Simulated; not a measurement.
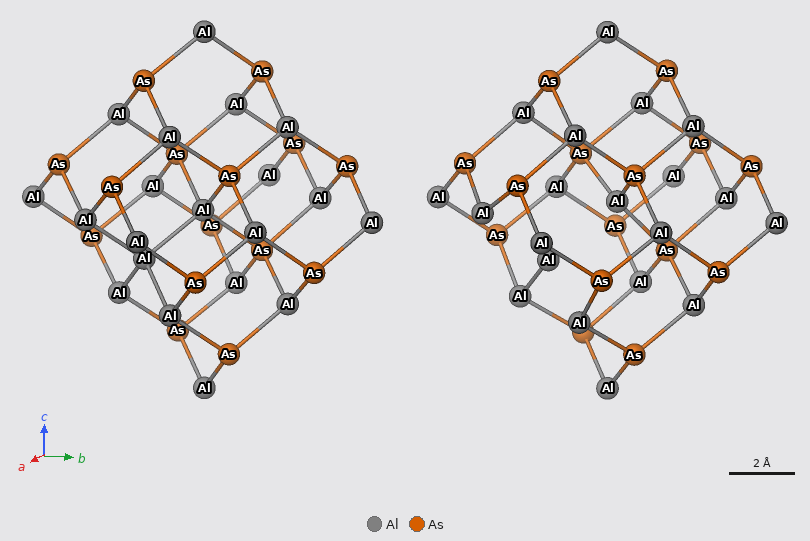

Two geometries of a defect cell of composition Al$_{33}$As$_{31}$ (cell charge +3), drawn at one scale. One is the start of a relaxation, the other its converged end. The picture is a ball-and-stick view of the atoms within 5.8 Å of the atom that moves most (axes of the cell of the calculation (origin shifted)), seen slightly off an axis.

Method: DFT, PBEsol, PAW, plane waves. Set-up: plane-wave cutoff 420 eV; k-point mesh 1 × 1 × 1; mesh shifted by (0.25, 0.25, 0.25); collinear spin; atoms relaxed in a fixed cell; force threshold 0.03 eV/Å; at most 80 steps.

Q: Which of the two is the end point?

A: The right one is the relaxed one. An Al atom moves most: 0.40 Å roughly along [−1 1 1]. Largest moves by element: Al 0.40 Å, As 0.12 Å. The cell stays as it was. Near-neighbour distances that change, for instance: Al–Al 2.423 → 2.857 Å, Al–Al 2.441 → 2.866 Å, Al–Al 2.467 → 2.875 Å, Al–Al 2.490 → 2.670 Å. Among the angles between lasting bonds that change: Al–As–Al 110.3° → 99.3°, Al–As–Al 109.0° → 98.7°, As–Al–As 108.9° → 117.9°. Over 4 geometry steps the energy falls by 1.475 eV per cell of the calculation. The largest force component goes from 1.2 to 0.018 eV/Å. The run took 5.7 s on 1 × NVIDIA GB200 with 8 threads of Arm Neoverse-V2, peak memory 2.1 GiB.

Limits of the set-up: the cell is charged, on a uniform background, and energies carry no finite-size correction.
